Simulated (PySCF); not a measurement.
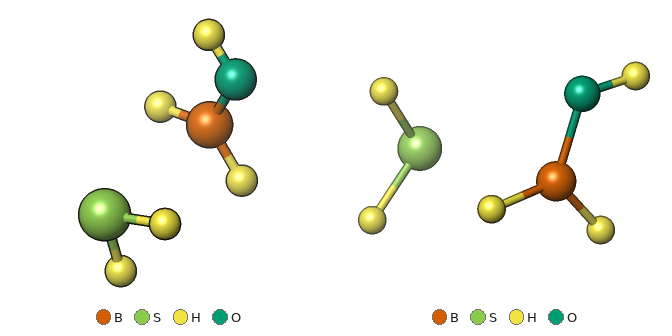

Simulated data, not a measurement (program: PySCF).

The same structure drawn twice, from different directions.

Q: What is the molecular formula?

A: BH₅OS, 8 atoms: 1 boron, 5 hydrogen, 1 oxygen and 1 sulfur. Judged by distances it falls into 2 fragments: BH3O, H2S.

Q: Count the bonded pairs by element.

A: 2 B–H, 2 S–H, 1 O–H, 1 B–O. Sticks follow a distance rule.

Q: How many sets of symmetry-equivalent atoms are there?

A: 8: 1 B, 1 S, 1 H, 1 H, 1 H, 1 O, 1 H, 1 H.

Q: Give the symmetry (Schoenflies symbol).

A: C1.

Timing: the PBE0-D4/def2-TZVP run behind this (8 atoms in its input) needed 4 min (wall time) on 4 threads of Arm Neoverse V1. The host was shared, so the time is rough.
